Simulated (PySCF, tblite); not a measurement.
# C3H9BrSi: bond homolysis

Wanted: bond homolysis for C3H9BrSi (`C[Si](C)(C)Br`).

Computed with tblite 0.8.0 and PySCF 2.14.0 and routines of our own; the level stands in each step. Atoms count from 0.

### 1 The system as given

14 atoms, charge 0, multiplicity 1; geometry from: start built from the parent or by distance geometry.

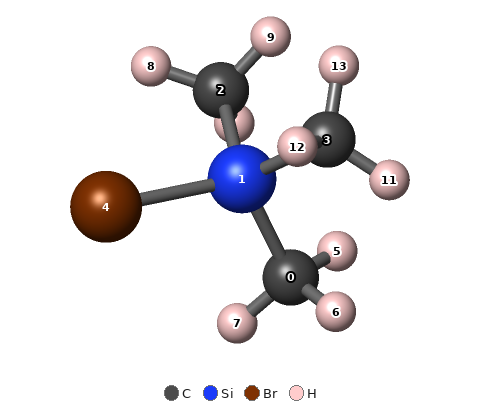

The starting geometry (carbon dark grey, silicon blue, bromine brown, hydrogen pink).

### 2 Geometry optimisation with GFN2-xTB

The job: settings as JSON, then the geometry in Å.

```
{"job": {"kind": "relax", "xc": "GFN2-xTB", "basis": "xTB"}, "charge": 0, "multiplicity": 1}
C     -0.401300     1.593900    -0.504400
Si     0.099200     0.114900     0.456200
C      1.635500    -0.602900    -0.384000
C     -1.328100    -1.081200     0.378900
Br     0.708400     0.581400     2.591300
H     -0.227500     1.354600    -1.580300
H     -1.525400     1.680700    -0.388800
H      0.124600     2.502100    -0.143400
H      2.458100    -0.730400     0.325900
H      1.279400    -1.559400    -0.814000
H      1.940300     0.128200    -1.165900
H     -2.131300    -0.687500    -0.260000
H     -1.724000    -1.237400     1.435900
H     -0.909300    -2.057800     0.008400
```

On the command line:

```sh
> OMP_NUM_THREADS=1 python redox_run.py task.json out
```

The driver reads the jobs from task.json and runs them one after another.

What it wrote:

```text
step      E/eV     max force
  0    -458.11656    1.800
  1    -458.31172    0.816
  2    -458.40007    0.636
  3    -458.44782    0.600
  4    -458.49715    0.396
  5    -458.51573    0.396
  6    -458.53956    0.529
  7    -458.55558    0.363
  8    -458.56379    0.227
  9    -458.56838    0.227
 10    -458.57340    0.244
 11    -458.57946    0.251
 12    -458.58589    0.179
 13    -458.59150    0.175
 14    -458.59669    0.205
 15    -458.60314    0.276
 16    -458.61109    0.312
 17    -458.61832    0.272
 18    -458.62231    0.157
 19    -458.62373    0.075
 20    -458.62431    0.062
 21    -458.62473    0.085
 22    -458.62506    0.071
 23    -458.62529    0.040
 24    -458.62542    0.031
 25    -458.62554    0.038
 26    -458.62576    0.072
 27    -458.62620    0.111
 28    -458.62697    0.137
 29    -458.62796    0.120
 30    -458.62879    0.075
 31    -458.62932    0.072
 32    -458.62972    0.072
 33    -458.63027    0.101
 34    -458.63096    0.101
 35    -458.63166    0.072
 36    -458.63226    0.071
 37    -458.63287    0.081
 38    -458.63353    0.087
 39    -458.63411    0.057
 40    -458.63456    0.062
 41    -458.63503    0.068
 42    -458.63584    0.135
 43    -458.63725    0.199
 44    -458.63885    0.214
 45    -458.63851    0.223
 46    -458.64121    0.068
 47    -458.64176    0.064
 48    -458.64262    0.079
 49    -458.64314    0.087
 50    -458.64407    0.060
 51    -458.64457    0.066
 52    -458.64529    0.082
 53    -458.64656    0.142
 54    -458.64866    0.209
 55    -458.64988    0.268
 56    -458.64760    0.293
 57    -458.65475    0.060
 58    -458.65629    0.068
 59    -458.65837    0.154
 60    -458.66001    0.080
 61    -458.66130    0.068
 62    -458.66229    0.167
 63    -458.66399    0.051
 64    -458.66462    0.052
 65    -458.66530    0.092
 66    -458.66590    0.053
 67    -458.66629    0.053
 68    -458.66697    0.066
 69    -458.66748    0.071
 70    -458.66806    0.047
 71    -458.66840    0.047
 72    -458.66870    0.060
 73    -458.66907    0.077
 74    -458.66971    0.088
 75    -458.67085    0.102
 76    -458.67284    0.129
 77    -458.67531    0.112
 78    -458.67702    0.156
 79    -458.66775    0.346
 80    -458.67869    0.083
 81    -458.67922    0.056
 82    -458.67987    0.048
 83    -458.68175    0.104
 84    -458.68259    0.071
 85    -458.68369    0.065
 86    -458.68457    0.061
 87    -458.68498    0.064
 88    -458.68540    0.071
 89    -458.68593    0.058
 90    -458.68616    0.036
 91    -458.68638    0.034
 92    -458.68662    0.042
 93    -458.68710    0.054
 94    -458.68773    0.071
 95    -458.68838    0.071
 96    -458.68895    0.052
 97    -458.68934    0.036
 98    -458.68952    0.049
 99    -458.68964    0.043
100    -458.68976    0.039
101    -458.69016    0.038
102    -458.69048    0.041
103    -458.69092    0.040
104    -458.69119    0.032
105    -458.69142    0.034
106    -458.69169    0.039
107    -458.69203    0.044
108    -458.69237    0.046
109    -458.69269    0.053
110    -458.69300    0.055
111    -458.69342    0.100
112    -458.69381    0.078
113    -458.69424    0.019
114    -458.69432    0.024
115    -458.69444    0.026
116    -458.69451    0.026
117    -458.69459    0.023
118    -458.69470    0.037
119    -458.69485    0.049
120    -458.69507    0.050
121    -458.69536    0.034
122    -458.69545    0.051
123    -458.69564    0.032
124    -458.69569    0.025
125    -458.69576    0.019
126    -458.69583    0.015
127    -458.69591    0.020
128    -458.69596    0.018
129    -458.69600    0.012
130    -458.69602    0.013
131    -458.69604    0.011
132    -458.69605    0.009
```

Along the way: (not every step is listed)

```tsv
step	energy from step 0 (eV)	largest force (eV/Å)
0	0.0000	1.7999
1	-0.1952	0.8159
2	-0.2835	0.6364
3	-0.3313	0.5999
4	-0.3806	0.3956
5	-0.3992	0.3958
6	-0.4230	0.5286
7	-0.4390	0.3630
8	-0.4472	0.2275
19	-0.5072	0.0753
30	-0.5122	0.0749
41	-0.5185	0.0681
52	-0.5287	0.0820
63	-0.5474	0.0509
74	-0.5532	0.0881
85	-0.5671	0.0653
96	-0.5724	0.0517
107	-0.5755	0.0438
118	-0.5781	0.0367
127	-0.5794	0.0205
128	-0.5794	0.0185
129	-0.5794	0.0122
130	-0.5795	0.0134
131	-0.5795	0.0107
132	-0.5795	0.0095
```

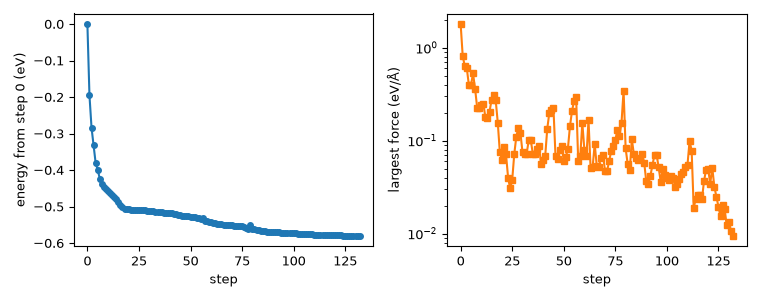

Energy and force, step by step.

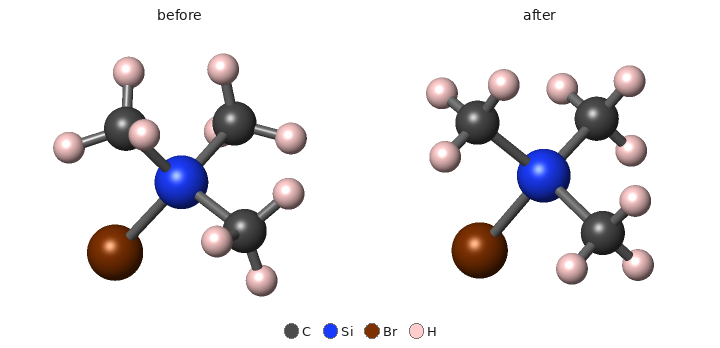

Before and after, at one scale.

Distances of close pairs at the start and the end, largest changes first:

```tsv
bond	before (Å)	after (Å)	change (Å)
C0–Si1	1.833	1.898	+0.064
C3–H12	1.139	1.087	-0.053
C0–H6	1.133	1.087	-0.047
C3–H13	1.125	1.087	-0.038
Si1–C3	1.864	1.897	+0.034
C0–H5	1.116	1.086	-0.030
C2–H10	1.113	1.087	-0.026
C0–H7	1.110	1.087	-0.023
```

The final coordinates are the input of the step that follows.

### 3 Vibrational analysis with GFN2-xTB

The job: settings as JSON, then the geometry in Å.

```
{"job": {"kind": "ir", "xc": "GFN2-xTB", "basis": "xTB"}, "charge": 0, "multiplicity": 1}
C     -0.497922     1.685612    -0.504375
Si     0.087796     0.090093     0.339381
C      1.659240    -0.604030    -0.466333
C     -1.287639    -1.208034     0.492610
Br     0.651634     0.657078     2.451542
H     -0.802015     1.498183    -1.529851
H     -1.344944     2.122305     0.017941
H      0.292844     2.430904    -0.524732
H      2.024059    -1.478479     0.065796
H      1.475380    -0.895983    -1.496003
H      2.457503     0.133628    -0.469077
H     -1.624457    -1.542349    -0.484025
H     -2.149153    -0.808993     1.021453
H     -0.943681    -2.080880     1.041339
```

What it wrote:

```text
mode    cm-1     km/mol
  1      95.0      0.00
  2     108.9      0.27
  3     110.3      0.35
  4     132.7      2.17
  5     134.1      2.24
  6     170.7      8.38
  7     188.9     14.94
  8     190.0     14.93
  9     355.9     15.79
 10     658.9     20.96
 11     752.5      9.41
 12     753.9      9.00
 13     782.6      0.00
 14     798.6      2.63
 15     798.9      2.49
 16     862.8    191.64
 17     863.3    192.86
 18     864.0    328.05
 19    1378.2     30.09
 20    1378.3     30.10
 21    1381.6      5.20
 22    1473.4      0.00
 23    1476.1      0.42
 24    1476.2      0.40
 25    1479.1      1.69
 26    1479.4      1.52
 27    1482.4      0.50
 28    3030.7      2.85
 29    3031.2     24.03
 30    3032.0     29.08
 31    3034.6     57.08
 32    3036.4      4.31
 33    3036.6      4.06
 34    3042.5      5.42
 35    3042.6      4.53
 36    3044.7     54.99
ZPE 292.834  H(298)-E 319.659  G(298)-E 204.583 kJ/mol  S 385.97 J/(mol K)
```

The strongest bands and the atoms that carry them (share of the mass-weighted mode):

```tsv
cm⁻¹	km/mol	atoms
863	191.6	Si1 23 %, H12 17 %, H13 14 %, H6 12 %
863	192.9	Si1 23 %, H10 17 %, H7 15 %, H8 10 %
864	328.1	H11 15 %, H9 15 %, H5 15 %, Si1 10 %
1378	30.1	H13 16 %, H12 16 %, H11 16 %, H7 11 %
1378	30.1	H10 17 %, H8 17 %, H9 17 %, C2 12 %
3032	29.1	H6 25 %, H7 24 %, H12 13 %, H8 12 %
3035	57.1	H8 32 %, H6 24 %, H7 11 %, H12 10 %
3045	55.0	H11 41 %, H5 28 %, H9 24 %
```

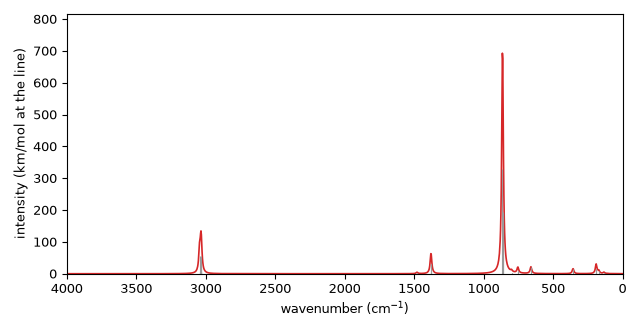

The infrared spectrum from these modes, unscaled. Lines are broadened to a width of 14 cm⁻¹ (Lorentzian).

### 4 Geometry optimisation at PBE0-D3(BJ)/def2-SVP

Settings changed since step 3:

```diff
@@ -1,2 +1,2 @@
-{"job": {"kind": "ir", "xc": "GFN2-xTB", "basis": "xTB"}, "charge": 0, "multiplicity": 1}
+{"job": {"xc": "PBE0", "basis": "def2-SVP", "d3": "d3bj", "grid": 1, "kind": "geom"}, "charge": 0, "multiplicity": 1}
 C     -0.497922     1.685612    -0.504375
```

What it wrote:

```text
step   0  E = -2982.42630637  max force = 0.013617
step   1  E = -2982.42822382  max force = 0.004973
step   2  E = -2982.42815446  max force = 0.004015
step   3  E = -2982.42859026  max force = 0.001484
step   4  E = -2982.42803358  max force = 0.004359
step   5  E = -2982.42847110  max force = 0.002140
step   6  E = -2982.42861319  max force = 0.000342
step   7  E = -2982.42861500  max force = 0.000387
optimisation converged
```

It took 77 s on 1 thread of Arm Neoverse V1, shared host; peak memory 0.61 GiB.

Step by step: (the energy doesn't fall at every step)

```tsv
step	energy from step 0 (eV)	largest force component (eV/Å)
0	0.0000	0.7002
1	-0.0522	0.2557
2	-0.0503	0.2065
3	-0.0621	0.0763
4	-0.0470	0.2241
5	-0.0589	0.1100
6	-0.0628	0.0176
7	-0.0628	0.0199
```

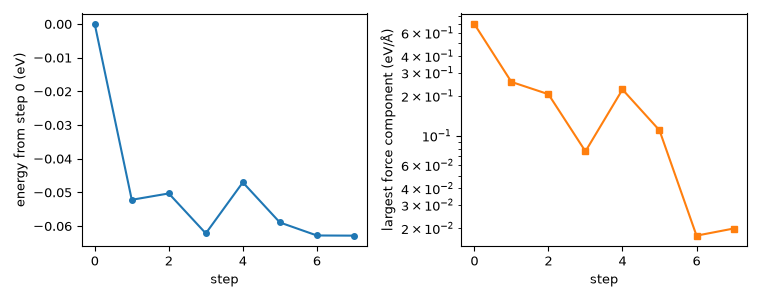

Energy and force, step by step.

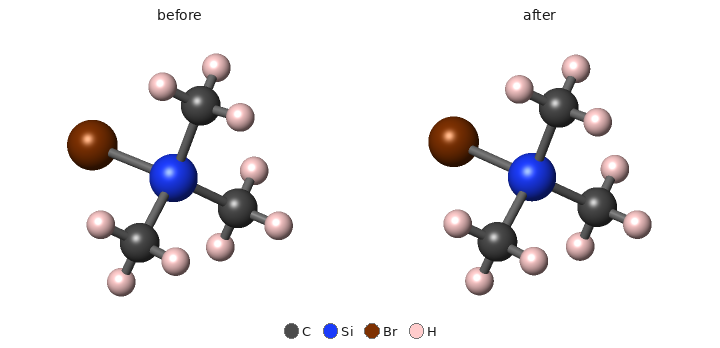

The geometry before (left) and after (right).

Close pairs (by a distance rule), those that changed most:

```tsv
bond	before (Å)	after (Å)	change (Å)
Si1–C2	1.897	1.870	-0.027
Si1–C3	1.897	1.871	-0.027
C0–Si1	1.898	1.871	-0.027
C3–H11	1.086	1.103	+0.017
C0–H5	1.086	1.103	+0.017
C2–H9	1.086	1.102	+0.017
C2–H8	1.087	1.101	+0.014
C0–H6	1.087	1.101	+0.014
```

The end geometry stands in the next job.

```tsv
at the end point	value
point group (found at 0.08 Å tolerance)	C3v
rotational constants (GHz, main isotopes)	3.107, 1.447, 1.446
dipole moment (D)	2.45
```

### 5 Single point (C3H9BrSi): M06-2X/def2-TZVP

Geometry: PBE0-D3(BJ)/def2-SVP.

The job: settings as JSON, then the geometry in Å.

```
{"job": {"kind": "sp", "xc": "M06-2X", "basis": "def2-TZVP", "grid": 3}, "charge": 0, "multiplicity": 1}
C     -0.472869     1.649128    -0.536605
Si     0.103626     0.106466     0.351249
C      1.610272    -0.640387    -0.467790
C     -1.273418    -1.145524     0.540171
Br     0.719779     0.732562     2.427737
H     -0.778489     1.405741    -1.567576
H     -1.333010     2.099935    -0.018663
H      0.330761     2.399704    -0.582245
H      1.963360    -1.521954     0.088500
H      1.371514    -0.953393    -1.497580
H      2.433480     0.088802    -0.510788
H     -1.618300    -1.485531    -0.450289
H     -2.131341    -0.708918     1.073707
H     -0.929134    -2.024224     1.106355
```

What it wrote:

```text
coarse grid: 51536 points
cycle   1  E = -2983.4425193731  dE = -7.968e-01  |g| = 4.135e-01  |ddm| = 2.590e+00
cycle   2  E = -2983.4622475996  dE = -1.973e-02  |g| = 2.984e-01  |ddm| = 5.155e-01
cycle   3  E = -2983.4828262767  dE = -2.058e-02  |g| = 3.765e-02  |ddm| = 2.241e-01
cycle   4  E = -2983.4831587058  dE = -3.324e-04  |g| = 7.516e-03  |ddm| = 3.814e-02
cycle   5  E = -2983.4831757683  dE = -1.706e-05  |g| = 2.989e-03  |ddm| = 1.164e-02
cycle   6  E = -2983.4831775672  dE = -1.799e-06  |g| = 8.476e-04  |ddm| = 3.311e-03
final grid: 170232 points
cycle   7  E = -2983.4840084436  dE = -9.071e-06  |g| = 2.413e-03  |ddm| = 1.666e-02
cycle   8  E = -2983.4840086112  dE = -1.676e-07  |g| = 2.202e-03  |ddm| = 3.660e-03
cycle   9  E = -2983.4840097404  dE = -1.129e-06  |g| = 1.714e-04  |ddm| = 1.707e-03
cycle  10  E = -2983.4840097470  dE = -6.647e-09  |g| = 4.781e-05  |ddm| = 1.994e-04
converged SCF energy = -2983.4840097470
```

Run time: 41 s. Hardware: 1 thread of Arm Neoverse V1, shared host; peak memory 0.99 GiB.

### 6 Relaxing the molecule with GFN2-xTB

This step treats C₃H₉Si radical, labelled `C[Si](C)C` (the label fixes atoms and charge, not where charge and spin sit).

The job: settings as JSON, then the geometry in Å.

```
{"job": {"kind": "relax", "xc": "GFN2-xTB", "basis": "xTB"}, "charge": 0, "multiplicity": 2}
C     -0.456600     1.643000    -0.541900
Si     0.092900     0.115100     0.328200
C      1.627700    -0.648000    -0.464600
C     -1.275900    -1.130900     0.519600
H     -0.781700     1.401900    -1.556200
H     -1.344000     2.098200    -0.027400
H      0.331200     2.405500    -0.593300
H      1.974800    -1.512900     0.093500
H      1.380500    -0.960200    -1.498800
H      2.424100     0.086100    -0.505500
H     -1.625200    -1.489500    -0.457200
H     -2.139800    -0.715600     1.073600
H     -0.940300    -2.021900     1.123000
```

What it wrote:

```text
step      E/eV     max force
  0    -344.32124    1.856
  1    -344.42899    0.675
  2    -344.44454    0.415
  3    -344.45383    0.240
  4    -344.46238    0.203
  5    -344.46524    0.135
  6    -344.46670    0.099
  7    -344.46805    0.116
  8    -344.46936    0.104
  9    -344.47015    0.072
 10    -344.47046    0.046
 11    -344.47057    0.027
 12    -344.47063    0.021
 13    -344.47069    0.018
 14    -344.47073    0.018
 15    -344.47078    0.023
 16    -344.47085    0.027
 17    -344.47093    0.024
 18    -344.47104    0.029
 19    -344.47117    0.029
 20    -344.47128    0.023
 21    -344.47132    0.013
 22    -344.47134    0.008
```

The steps of the relaxation:

```tsv
step	energy from step 0 (eV)	largest force (eV/Å)
0	0.0000	1.8563
1	-0.1078	0.6752
2	-0.1233	0.4147
3	-0.1326	0.2405
4	-0.1411	0.2031
5	-0.1440	0.1348
6	-0.1455	0.0991
7	-0.1468	0.1165
8	-0.1481	0.1043
9	-0.1489	0.0717
10	-0.1492	0.0463
11	-0.1493	0.0268
12	-0.1494	0.0213
13	-0.1495	0.0180
14	-0.1495	0.0184
15	-0.1495	0.0234
16	-0.1496	0.0270
17	-0.1497	0.0245
18	-0.1498	0.0293
19	-0.1499	0.0295
20	-0.1500	0.0227
21	-0.1501	0.0135
22	-0.1501	0.0081
```

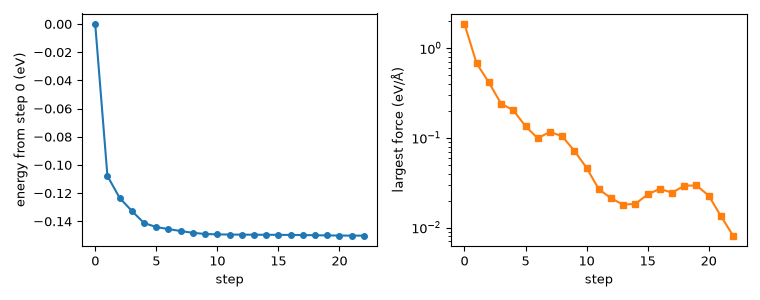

Energy and force, step by step.

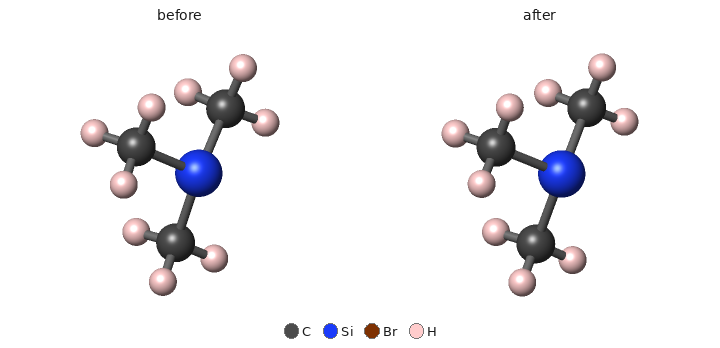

The geometry before (left) and after (right).

Distances of close pairs at the start and the end, largest changes first:

```tsv
bond	before (Å)	after (Å)	change (Å)
C0–Si1	1.842	1.908	+0.066
Si1–C3	1.861	1.907	+0.046
C3–H12	1.127	1.086	-0.042
C0–H5	1.122	1.086	-0.036
C3–H11	1.107	1.086	-0.022
Si1–C2	1.889	1.908	+0.019
C2–H8	1.108	1.089	-0.019
C0–H6	1.098	1.086	-0.012
```

The next job starts from the end point, and lists it.

### 7 Infrared spectrum with GFN2-xTB

The job: settings as JSON, then the geometry in Å.

```
{"job": {"kind": "ir", "xc": "GFN2-xTB", "basis": "xTB"}, "charge": 0, "multiplicity": 2}
C     -0.477512     1.665997    -0.540951
Si     0.121141     0.125453     0.411859
C      1.631725    -0.644013    -0.462699
C     -1.287125    -1.153654     0.547521
H     -0.773948     1.399075    -1.554786
H     -1.334531     2.125727    -0.058134
H      0.303107     2.417113    -0.613794
H      1.993690    -1.520899     0.065251
H      1.371818    -0.952143    -1.474728
H      2.454072     0.061186    -0.534933
H     -1.607217    -1.477275    -0.442037
H     -2.153368    -0.739353     1.053951
H     -0.974175    -2.036396     1.096470
```

What it wrote:

```text
mode    cm-1     km/mol
  1      99.8      0.00
  2     111.6      0.01
  3     115.7      0.01
  4     171.0      2.55
  5     171.4      2.54
  6     202.7      2.99
  7     637.2      2.80
  8     738.4     26.95
  9     739.2     26.69
 10     782.5      0.00
 11     786.0      0.48
 12     786.7      0.44
 13     854.9    164.48
 14     855.5    165.03
 15     865.5    124.45
 16    1362.4      3.34
 17    1362.6      3.33
 18    1372.1      0.00
 19    1481.2      0.00
 20    1486.9      0.10
 21    1487.1      0.11
 22    1490.8      0.96
 23    1491.0      1.01
 24    1498.4      0.37
 25    2984.1      1.20
 26    2985.6      1.50
 27    2991.9     97.01
 28    3041.1      1.57
 29    3043.2      9.09
 30    3043.6      7.65
 31    3045.1     22.96
 32    3048.1     63.82
 33    3048.2     62.69
ZPE 288.188  H(298)-E 310.587  G(298)-E 208.223 kJ/mol  S 343.33 J/(mol K)
```

The strongest bands and the atoms that carry them (share of the mass-weighted mode):

```tsv
cm⁻¹	km/mol	atoms
738	26.9	C0 25 %, Si1 24 %, C2 14 %
739	26.7	Si1 24 %, C3 24 %, C2 15 %
855	164.5	H12 19 %, Si1 18 %, H11 15 %, H7 14 %
856	165.0	H6 19 %, Si1 18 %, H5 16 %, H9 12 %
866	124.5	H4 15 %, H8 15 %, H10 15 %
2992	97.0	H10 44 %, H8 29 %, H4 21 %
3048	63.8	H11 44 %, H5 18 %, H7 14 %, H9 14 %
3048	62.7	H12 44 %, H7 18 %, H6 17 %
```

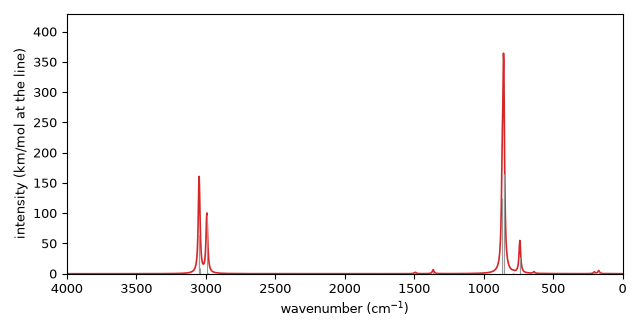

The infrared spectrum from these modes, unscaled. Lines are broadened to a width of 14 cm⁻¹ (Lorentzian).

### 8 Geometry optimisation at PBE0-D3(BJ)/def2-SVP

This step treats C₃H₉Si radical, labelled `C[Si](C)C` (the label fixes atoms and charge, not where charge and spin sit).

Settings changed since step 7:

```diff
@@ -1,2 +1,2 @@
-{"job": {"kind": "ir", "xc": "GFN2-xTB", "basis": "xTB"}, "charge": 0, "multiplicity": 2}
+{"job": {"xc": "PBE0", "basis": "def2-SVP", "d3": "d3bj", "grid": 1, "kind": "geom"}, "charge": 0, "multiplicity": 2}
 C     -0.477512     1.665997    -0.540951
```

What it wrote:

```text
step   0  E = -408.76346228  max force = 0.012088
step   1  E = -408.76516141  max force = 0.000953
step   2  E = -408.76518216  max force = 0.000336
step   3  E = -408.76518345  max force = 0.000185
optimisation converged
```

Run time: 22 s. Hardware: 1 thread of Arm Neoverse V1, shared host; peak memory 0.44 GiB.

Along the way:

```tsv
step	energy from step 0 (eV)	largest force component (eV/Å)
0	0.0000	0.6216
1	-0.0462	0.0490
2	-0.0468	0.0173
3	-0.0468	0.0095
```

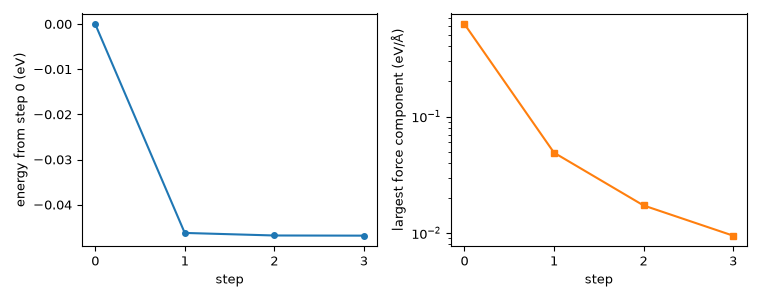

Energy and force, step by step.

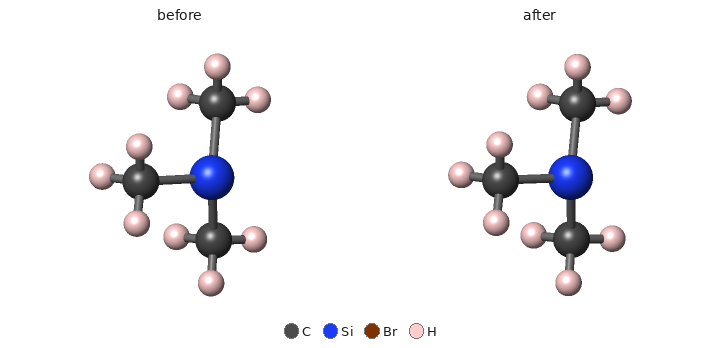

The geometry before (left) and after (right).

Close pairs (by a distance rule), those that changed most:

```tsv
bond	before (Å)	after (Å)	change (Å)
Si1–C2	1.908	1.888	-0.020
C0–Si1	1.908	1.888	-0.020
Si1–C3	1.907	1.888	-0.019
C3–H10	1.089	1.104	+0.015
C3–H11	1.086	1.101	+0.015
C3–H12	1.086	1.101	+0.015
C2–H8	1.089	1.105	+0.015
C2–H9	1.086	1.101	+0.015
```

The end geometry stands in the next job.

```tsv
at the end point	value
point group (found at 0.08 Å tolerance)	C3v
rotational constants (GHz, main isotopes)	5.456, 5.443, 3.099
dipole moment (D)	0.63
⟨S²⟩	0.752
```

[end of part 1 of 3]
